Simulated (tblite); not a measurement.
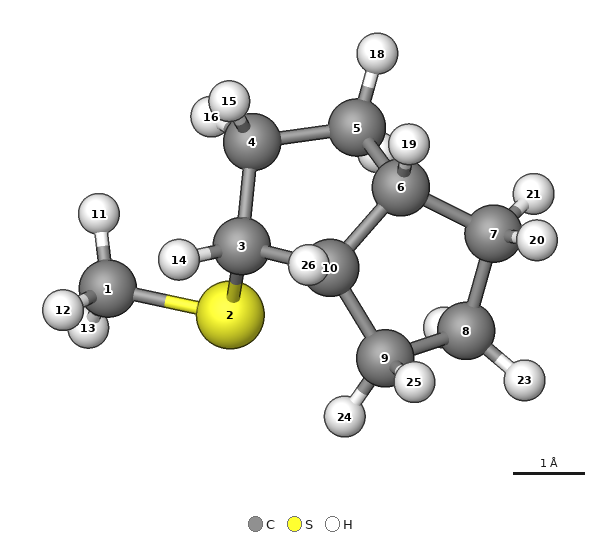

The structure as given in the input (ball-and-stick view, seen at a tilt; atoms are numbered from 1 in the order of the input). Bond lengths as drawn: C–C 1.52 to 1.56 Å, C–H 1.08 to 1.11 Å and C–S 1.83 to 1.85 Å.

## C$_{9}$H$_{16}$S: geometry relaxation

System: C$_{9}$H$_{16}$S, SMILES CS[C@@H]1CC[C@@H]2CCC[C@@H]21.
Method: GFN2-xTB geometry optimisation, gas phase (tblite 0.8.0).

The input
```
{"job": {"xc": "GFN2-xTB", "basis": "xTB", "kind": "relax"}, "charge": 0, "multiplicity": 1}
C      3.414000     0.171400    -1.027900
S      1.651200     0.621200    -1.181000
C      1.077200     0.075300     0.486400
C      0.921200    -1.437400     0.536200
C     -0.494600    -1.697200     0.054000
C     -1.311200    -0.593900     0.717800
C     -2.468900    -0.063300    -0.118600
C     -1.898600     1.150600    -0.836800
C     -0.969700     1.770600     0.190100
C     -0.333600     0.590400     0.920000
H      3.525100    -0.906800    -0.913800
H      3.857100     0.687300    -0.176300
H      3.921200     0.484500    -1.927300
H      1.817600     0.422300     1.205800
H      1.000700    -1.768800     1.589700
H      1.663100    -2.000500    -0.019800
H     -0.535300    -1.616200    -1.042900
H     -0.854200    -2.697000     0.323500
H     -1.669400    -0.951300     1.696800
H     -3.274600     0.257900     0.556900
H     -2.884600    -0.804400    -0.798600
H     -1.351600     0.834800    -1.730300
H     -2.685100     1.844300    -1.146800
H     -0.272600     2.475400    -0.247100
H     -1.580100     2.345900     0.910400
H     -0.285300     0.827500     1.992900
```

The first line tells a small driver script what to run in tblite; the rest is the geometry in Å.

Command:
```bash
OMP_NUM_THREADS=1 python <driver script> task.json out
```

The program's output
```
step      E/eV     max force
  0    -835.38852    0.787
  1    -835.41661    0.255
  2    -835.42454    0.212
  3    -835.43689    0.218
  4    -835.44198    0.206
  5    -835.44707    0.160
  6    -835.45098    0.158
  7    -835.45521    0.165
  8    -835.45877    0.170
  9    -835.46214    0.134
 10    -835.46562    0.162
 11    -835.46969    0.202
 12    -835.47402    0.174
 13    -835.47785    0.119
 14    -835.48069    0.111
 15    -835.48273    0.100
 16    -835.48427    0.091
 17    -835.48542    0.054
 18    -835.48621    0.059
 19    -835.48672    0.051
 20    -835.48710    0.053
 21    -835.48746    0.037
 22    -835.48746    0.037
 23    -835.48765    0.032
 24    -835.48810    0.027
 25    -835.48828    0.031
 26    -835.48893    0.037
 27    -835.48940    0.042
 28    -835.48994    0.052
 29    -835.49044    0.055
 30    -835.49105    0.050
 31    -835.49165    0.048
 32    -835.49215    0.045
 33    -835.49255    0.043
 34    -835.49288    0.039
 35    -835.49317    0.035
 36    -835.49346    0.036
 37    -835.49375    0.045
 38    -835.49404    0.045
 39    -835.49430    0.036
 40    -835.49452    0.029
 41    -835.49473    0.031
 42    -835.49497    0.032
 43    -835.49525    0.032
 44    -835.49557    0.043
 45    -835.49588    0.050
 46    -835.49615    0.041
 47    -835.49633    0.025
 48    -835.49646    0.025
 49    -835.49657    0.030
 50    -835.49674    0.038
 51    -835.49696    0.036
 52    -835.49720    0.031
 53    -835.49741    0.028
 54    -835.49756    0.025
 55    -835.49770    0.026
 56    -835.49783    0.021
 57    -835.49795    0.023
 58    -835.49807    0.029
 59    -835.49821    0.043
 60    -835.49839    0.045
 61    -835.49857    0.030
 62    -835.49874    0.032
 63    -835.49892    0.034
 64    -835.49916    0.042
 65    -835.49946    0.048
 66    -835.49974    0.034
 67    -835.49996    0.023
 68    -835.50012    0.025
 69    -835.50025    0.035
 70    -835.50038    0.034
 71    -835.50050    0.024
 72    -835.50058    0.023
 73    -835.50065    0.023
 74    -835.50071    0.020
 75    -835.50077    0.015
 76    -835.50084    0.015
 77    -835.50089    0.012
 78    -835.50091    0.008
 79    -835.50093    0.009
 80    -835.50094    0.009
 81    -835.50095    0.008
 82    -835.50097    0.006
 83    -835.50098    0.008
 84    -835.50099    0.007
 85    -835.50101    0.008
 86    -835.50103    0.009
 87    -835.50105    0.010
 88    -835.50107    0.010
 89    -835.50109    0.010
 90    -835.50111    0.010
 91    -835.50114    0.010
 92    -835.50116    0.009
 93    -835.50117    0.007
 94    -835.50118    0.007
 95    -835.50119    0.006
 96    -835.50120    0.006
 97    -835.50121    0.009
 98    -835.50122    0.009
 99    -835.50124    0.011
100    -835.50126    0.015
101    -835.50129    0.013
102    -835.50132    0.011
103    -835.50133    0.010
104    -835.50135    0.008
105    -835.50136    0.008
106    -835.50137    0.007
107    -835.50138    0.005
108    -835.50139    0.004
```

Trajectory as extended XYZ (Å, eV, eV/Å), 4 of the 12 frames kept, from step=0 to step=108
```
26
Properties=species:S:1:pos:R:3:forces:R:3 step=0 energy=-835.38852
C     3.4140    0.1714   -1.0279   -0.0920  -0.0760   0.2670
S     1.6512    0.6212   -1.1810    0.0640  -0.0370   0.2360
C     1.0772    0.0753    0.4864   -0.5370   0.1260   0.1090
C     0.9212   -1.4374    0.5362   -0.0070  -0.4170   0.6670
C    -0.4946   -1.6972    0.0540   -0.1100  -0.2700  -0.4130
C    -1.3112   -0.5939    0.7178   -0.0320  -0.2090   0.2670
C    -2.4689   -0.0633   -0.1186   -0.4000   0.1370   0.2690
C    -1.8986    1.1506   -0.8368   -0.2190   0.0160  -0.4630
C    -0.9697    1.7706    0.1901   -0.2600   0.4190   0.2530
C    -0.3336    0.5904    0.9200    0.2960  -0.1110   0.1890
H     3.5251   -0.9068   -0.9138   -0.0780   0.0950   0.0190
H     3.8571    0.6873   -0.1763   -0.1160  -0.0340  -0.0140
H     3.9212    0.4845   -1.9273   -0.0610   0.1000  -0.2320
H     1.8176    0.4223    1.2058    0.1970   0.1200  -0.1450
H     1.0007   -1.7688    1.5897    0.0020   0.1620  -0.2810
H     1.6631   -2.0005   -0.0198    0.1380   0.0970  -0.2100
H    -0.5353   -1.6162   -1.0429    0.0020   0.1070   0.2810
H    -0.8542   -2.6970    0.3235    0.0940   0.1660  -0.0310
H    -1.6694   -0.9513    1.6968    0.0660   0.0310  -0.2510
H    -3.2746    0.2579    0.5569    0.0960  -0.0350  -0.1630
H    -2.8846   -0.8044   -0.7986    0.0760  -0.0500  -0.0050
H    -1.3516    0.8348   -1.7303    0.0620   0.0720   0.1430
H    -2.6851    1.8443   -1.1468    0.1060  -0.0570  -0.0280
H    -0.2726    2.4754   -0.2471    0.2940  -0.0960  -0.1020
H    -1.5801    2.3459    0.9104    0.1930  -0.2320  -0.1710
H    -0.2853    0.8275    1.9929    0.2260  -0.0240  -0.1920
26
Properties=species:S:1:pos:R:3:forces:R:3 step=39 energy=-835.49430
C     3.3209    0.2290   -1.0480   -0.0170   0.0030   0.0100
S     1.5450    0.5839   -1.1495   -0.0250  -0.0090  -0.0240
C     1.0445    0.0460    0.5375    0.0170  -0.0010  -0.0180
C     0.9068   -1.4731    0.5859    0.0000   0.0060   0.0050
C    -0.5014   -1.7021    0.0521   -0.0080   0.0070   0.0110
C    -1.3267   -0.6115    0.7411   -0.0080   0.0090   0.0090
C    -2.4626   -0.0443   -0.1128   -0.0050   0.0070  -0.0160
C    -1.8232    1.1221   -0.8604    0.0160   0.0180   0.0030
C    -0.9183    1.7536    0.1947    0.0120  -0.0090   0.0260
C    -0.3402    0.5636    0.9722    0.0210  -0.0100  -0.0010
H     3.4839   -0.8378   -0.9200    0.0060   0.0020   0.0060
H     3.7564    0.7829   -0.2204    0.0040   0.0080   0.0030
H     3.7585    0.5578   -1.9851   -0.0210  -0.0010   0.0070
H     1.8339    0.4203    1.1930    0.0040   0.0050   0.0000
H     0.9787   -1.8081    1.6238    0.0030  -0.0130  -0.0060
H     1.6679   -1.9911    0.0029   -0.0020   0.0180   0.0000
H    -0.5067   -1.5474   -1.0279    0.0040   0.0020   0.0150
H    -0.8729   -2.7035    0.2646   -0.0060   0.0000  -0.0060
H    -1.7049   -0.9919    1.6926   -0.0070  -0.0090   0.0060
H    -3.2595    0.3284    0.5336   -0.0090  -0.0050  -0.0120
H    -2.8850   -0.7930   -0.7807   -0.0050  -0.0160  -0.0090
H    -1.2199    0.7574   -1.6918    0.0080  -0.0030   0.0060
H    -2.5588    1.8249   -1.2483   -0.0010  -0.0020  -0.0100
H    -0.1447    2.3819   -0.2424    0.0030  -0.0260   0.0100
H    -1.5184    2.3655    0.8706    0.0040   0.0080  -0.0020
H    -0.2745    0.8092    2.0359    0.0110   0.0090  -0.0130
26
Properties=species:S:1:pos:R:3:forces:R:3 step=68 energy=-835.50012
C     3.2788    0.2849   -1.0720    0.0090  -0.0020   0.0000
S     1.4846    0.5120   -1.1887    0.0160  -0.0150  -0.0120
C     1.0363    0.0114    0.5231    0.0010  -0.0100   0.0130
C     0.8915   -1.5047    0.6050   -0.0070  -0.0100  -0.0020
C    -0.5250   -1.7318    0.0907   -0.0020  -0.0010  -0.0020
C    -1.3404   -0.6120    0.7479   -0.0010  -0.0090  -0.0140
C    -2.4396   -0.0307   -0.1476    0.0060  -0.0070  -0.0060
C    -1.7652    1.1370   -0.8640   -0.0160  -0.0020   0.0050
C    -0.8887    1.7492    0.2253   -0.0090  -0.0070   0.0020
C    -0.3314    0.5423    0.9863   -0.0090  -0.0120   0.0050
H     3.5078   -0.7568   -0.8640    0.0170  -0.0020   0.0010
H     3.6771    0.9264   -0.2900    0.0060   0.0060  -0.0020
H     3.6946    0.5705   -2.0325   -0.0080  -0.0060  -0.0040
H     1.8464    0.3955    1.1458    0.0030   0.0120   0.0060
H     0.9768   -1.8242    1.6466   -0.0040   0.0050   0.0040
H     1.6419   -2.0361    0.0200   -0.0010   0.0120  -0.0100
H    -0.5313   -1.6076   -0.9931   -0.0090   0.0060   0.0020
H    -0.9062   -2.7239    0.3290   -0.0010   0.0100   0.0100
H    -1.7552   -0.9695    1.6936    0.0100   0.0050  -0.0110
H    -3.2630    0.3406    0.4664    0.0180  -0.0010  -0.0100
H    -2.8382   -0.7747   -0.8361    0.0020   0.0030  -0.0030
H    -1.1385    0.7741   -1.6793   -0.0090  -0.0060   0.0190
H    -2.4825    1.8482   -1.2703   -0.0020   0.0100  -0.0030
H    -0.0999    2.3812   -0.1776   -0.0160   0.0040   0.0000
H    -1.5062    2.3474    0.8975    0.0080   0.0150   0.0050
H    -0.2457    0.7740    2.0513   -0.0010  -0.0010   0.0070
26
Properties=species:S:1:pos:R:3:forces:R:3 step=108 energy=-835.50139
C     3.2826    0.2990   -1.0749   -0.0020   0.0000   0.0010
S     1.4830    0.4830   -1.1963   -0.0010   0.0000  -0.0010
C     1.0354    0.0001    0.5222    0.0030  -0.0010   0.0000
C     0.8856   -1.5149    0.6095    0.0000  -0.0010   0.0010
C    -0.5303   -1.7391    0.0918    0.0000  -0.0010  -0.0010
C    -1.3434   -0.6146    0.7425    0.0020   0.0000   0.0010
C    -2.4381   -0.0288   -0.1554    0.0000   0.0000   0.0020
C    -1.7653    1.1476   -0.8582    0.0010  -0.0010   0.0000
C    -0.8832    1.7487    0.2328   -0.0010   0.0000   0.0020
C    -0.3306    0.5350    0.9865    0.0030  -0.0010  -0.0010
H     3.5350   -0.7205   -0.7959    0.0020  -0.0020   0.0010
H     3.6746    1.0029   -0.3450   -0.0010   0.0020   0.0020
H     3.6837    0.5232   -2.0578    0.0010  -0.0020   0.0000
H     1.8474    0.3877    1.1403    0.0020   0.0010   0.0000
H     0.9656   -1.8310    1.6525    0.0030  -0.0010   0.0010
H     1.6367   -2.0481    0.0271   -0.0020   0.0000  -0.0020
H    -0.5352   -1.6195   -0.9924    0.0000   0.0020  -0.0020
H    -0.9155   -2.7281    0.3356   -0.0020   0.0000   0.0010
H    -1.7625   -0.9693    1.6869   -0.0010   0.0020   0.0000
H    -3.2661    0.3341    0.4563   -0.0020   0.0000   0.0010
H    -2.8292   -0.7675   -0.8537   -0.0010   0.0010   0.0000
H    -1.1406    0.7911   -1.6773    0.0010  -0.0010  -0.0030
H    -2.4825    1.8640   -1.2557    0.0010   0.0000  -0.0020
H    -0.0922    2.3773   -0.1713   -0.0030   0.0000   0.0000
H    -1.4919    2.3506    0.9098   -0.0030   0.0010   0.0020
H    -0.2439    0.7598    2.0532    0.0010   0.0000  -0.0020
```

Summary

```json
{"quantity": "outcome", "value": "converged"}
{"quantity": "total energy", "value": "−835.5014 eV"}
{"quantity": "hardware", "value": "1 CPU thread, shared host"}
{"quantity": "wall time", "value": "1 s"}
{"quantity": "peak memory", "value": "0.2 GiB"}
```

Hardware used: one thread of Arm Neoverse V1. The machine was shared with other jobs.
